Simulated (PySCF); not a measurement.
# Run report: C5H13PSi, NMR shielding calculation

System: C5H13PSi, SMILES P[SiH2]C1CCCC1.
Method: GIAO PBE0/pcSseg-1 NMR shielding, non-relativistic, gas phase (PySCF 2.14.0).

The geometry comes from this level: GFN2-xTB, MD frame at 250 fs, 300 K. It belongs to a series of runs on one base structure; here: MD frame at 250 fs, 300 K. Figures and captions count atoms from 1; the log counts them from 0 in places.

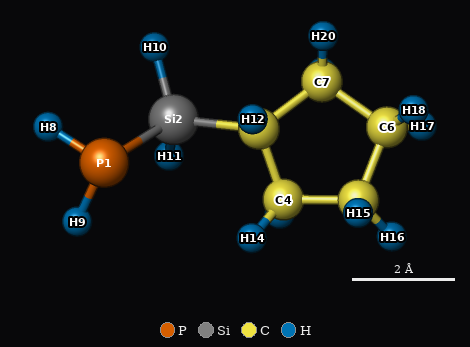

Fig. 1: The input geometry (ball-and-stick view, seen at a tilt; atoms are numbered from 1 in the order of the input).

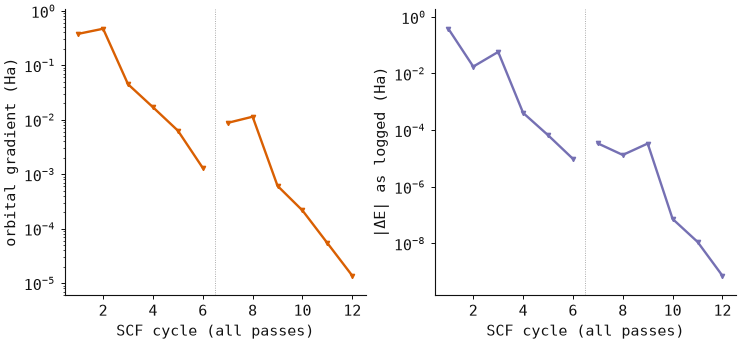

Fig. 2: Convergence of the self-consistent field: orbital gradient and size of the energy change against the SCF cycle. The dotted line marks the change from a coarse to the final integration grid. The first 6 cycles use a coarse grid, the final grid takes over at cycle 7, and the field converges after 12 cycles in all.

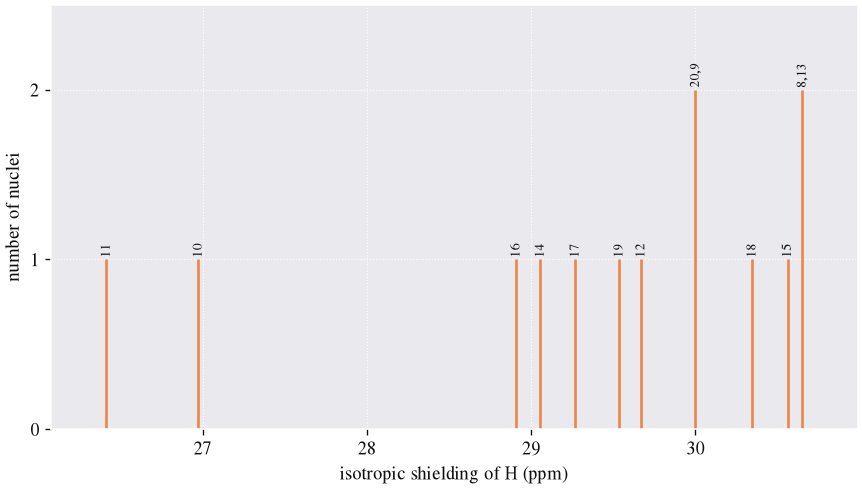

Fig. 3: Isotropic shieldings of the hydrogen nuclei in this fixed geometry, labelled by atom number; shielding grows to the right, so chemical shift grows to the left. The least shielded is H11 (26.4 ppm), the most shielded H13 (30.7 ppm).

The input and output of the run follow.

### Input file
```
{"job": {"kind": "nmr", "xc": "PBE0", "basis": "pcSseg-1", "pop": false}, "charge": 0, "multiplicity": 1}
P      3.175600    -0.760100    -0.303800
Si     1.784800     0.638200     0.820900
C      0.158100     0.343200    -0.113900
C     -0.488800    -0.885700     0.440000
C     -1.928400    -0.900500    -0.086700
C     -2.357000     0.609000    -0.271000
C     -1.009000     1.459800    -0.097500
H      4.324500    -0.069200    -0.061200
H      3.537500    -1.741600     0.625800
H      2.299400     2.014400     0.602900
H      1.694200     0.348200     2.332000
H      0.386900     0.184600    -1.210900
H     -0.524500    -0.853500     1.520200
H      0.094900    -1.827700     0.198400
H     -1.871300    -1.443100    -0.988000
H     -2.703200    -1.363000     0.581900
H     -3.106700     0.951000     0.487700
H     -2.778800     0.724500    -1.231400
H     -1.074900     1.955300     0.892100
H     -0.898200     2.158300    -0.881600
```

The first line tells a small driver script what to run in PySCF; the rest is the geometry in Å.

Launched with:
```bash
OMP_NUM_THREADS=1 python <driver script> task.json out
```

### The program's output
```
coarse grid: 16744 points
cycle   1  E = -828.5521061476  dE =  3.799e-01  |g| = 3.760e-01  |ddm| = 3.873e+00
cycle   2  E = -828.5346454983  dE =  1.746e-02  |g| = 4.667e-01  |ddm| = 8.491e-01
cycle   3  E = -828.5923272954  dE = -5.768e-02  |g| = 4.474e-02  |ddm| = 4.993e-01
cycle   4  E = -828.5927320982  dE = -4.048e-04  |g| = 1.693e-02  |ddm| = 6.542e-02
cycle   5  E = -828.5927980539  dE = -6.596e-05  |g| = 6.296e-03  |ddm| = 2.569e-02
cycle   6  E = -828.5928076600  dE = -9.606e-06  |g| = 1.299e-03  |ddm| = 7.220e-03
final grid: 149728 points
cycle   7  E = -828.6361277233  dE = -3.378e-05  |g| = 8.740e-03  |ddm| = 3.229e-02
cycle   8  E = -828.6361145349  dE =  1.319e-05  |g| = 1.134e-02  |ddm| = 1.930e-02
cycle   9  E = -828.6361479175  dE = -3.338e-05  |g| = 6.095e-04  |ddm| = 1.095e-02
cycle  10  E = -828.6361479898  dE = -7.228e-08  |g| = 2.157e-04  |ddm| = 8.425e-04
cycle  11  E = -828.6361480010  dE = -1.121e-08  |g| = 5.435e-05  |ddm| = 2.482e-04
cycle  12  E = -828.6361480017  dE = -7.112e-10  |g| = 1.367e-05  |ddm| = 7.413e-05
converged SCF energy = -828.6361480017

GIAO shielding tensors (ppm)
atom      isotropic    diamagn.    paramagn.     s11        s22        s33       span
  0 P      606.754     967.023    -360.269    546.927    624.994    648.343    101.416
  1 Si     391.020     879.839    -488.819    343.116    380.857    449.086    105.970
  2 C      146.926     252.022    -105.096    121.885    143.305    175.587     53.702
  3 C      151.773     248.841     -97.068    123.808    159.544    171.966     48.159
  4 C      153.706     246.206     -92.500    115.068    168.592    177.458     62.391
  5 C      154.373     248.558     -94.185    117.062    170.120    175.936     58.874
  6 C      146.402     245.826     -99.424    104.861    159.483    174.860     69.999
  7 H       30.632      29.165       1.467     24.821     27.322     39.753     14.932
  8 H       30.004      29.321       0.683     24.562     27.159     38.291     13.728
  9 H       26.974      29.121      -2.147     22.522     25.928     32.471      9.949
 10 H       26.414      28.553      -2.139     22.716     25.261     31.264      8.548
 11 H       29.670      32.636      -2.966     24.872     28.995     35.141     10.269
 12 H       30.672      33.188      -2.517     24.671     31.060     36.285     11.614
 13 H       29.056      31.267      -2.210     23.201     29.355     34.614     11.413
 14 H       30.562      31.188      -0.626     24.593     29.344     37.748     13.155
 15 H       28.909      28.697       0.212     23.434     26.874     36.420     12.986
 16 H       29.269      29.075       0.195     23.897     27.141     36.769     12.872
 17 H       30.346      30.512      -0.165     25.457     28.306     37.275     11.818
 18 H       29.536      30.674      -1.137     23.426     29.499     35.683     12.257
 19 H       29.999      31.410      -1.412     24.618     28.968     36.411     11.793
```

### Key numbers

| quantity | value |
| --- | --- |
| outcome | converged |
| total energy | −828.636148 hartree |
| HOMO | −7.15 eV |
| LUMO | 0.23 eV |
| dipole moment | 1.07 D |
| isotropic shielding, P | 606.8 ppm |
| isotropic shielding, Si | 391.0 ppm |
| isotropic shielding, C | 146.4 to 154.4 ppm |
| isotropic shielding, H | 26.4 to 30.7 ppm |
| hardware | 1 CPU thread, shared host |
| wall time | 80 s |
| peak memory | 0.89 GiB |

Hardware: one thread of Intel Xeon at 2.5 GHz. The machine was shared with other jobs.
